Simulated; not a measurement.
```xyz
5

Al   -0.3170   -0.4897   -0.9418
O     1.2392    0.3391    1.4437
H     0.9966   -0.3514    2.0928
H     1.8020   -0.1690    0.8028
H    -1.6948    0.3896   -0.5800
```

Not at a stationary point (largest force 0.8 eV/Å).

Computed with RKS PBE/def2-SVP.

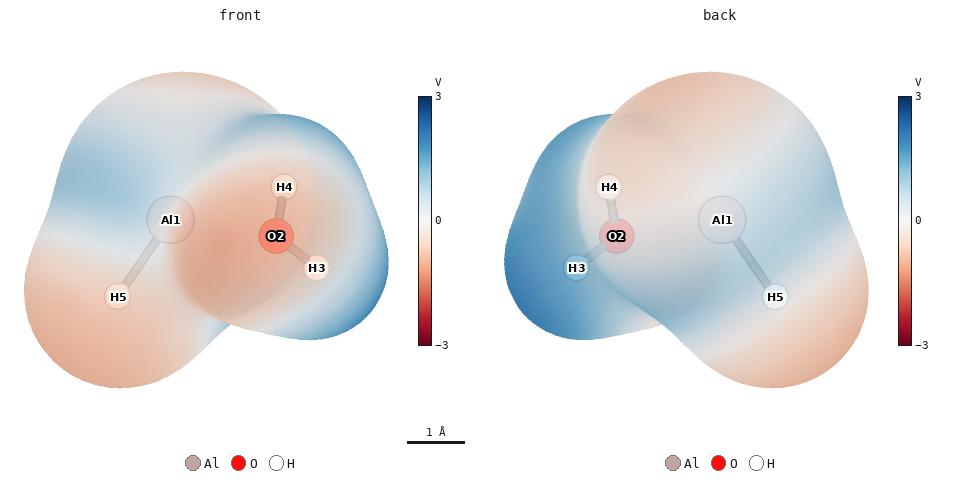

AlH···H₂O. The molecular electrostatic potential painted on the density surface at 0.001 e/bohr³, seen from the front and from behind; the colour scale runs from red (negative) to blue (positive).

> Where is the surface potential most negative and most positive?

The most negative region (about −1.2 V) lies over O2, the most positive (about +2.1 V) over H3. O2 is a likely acceptor of a hydrogen bond.

Run time: the PBE/def2-SVP relaxation behind this (5 atoms in its input) took 10 s of wall time on one thread of Arm Neoverse V2, with a peak memory of 0.1 GiB. The host was shared, so the time is rough. The program was a development build.
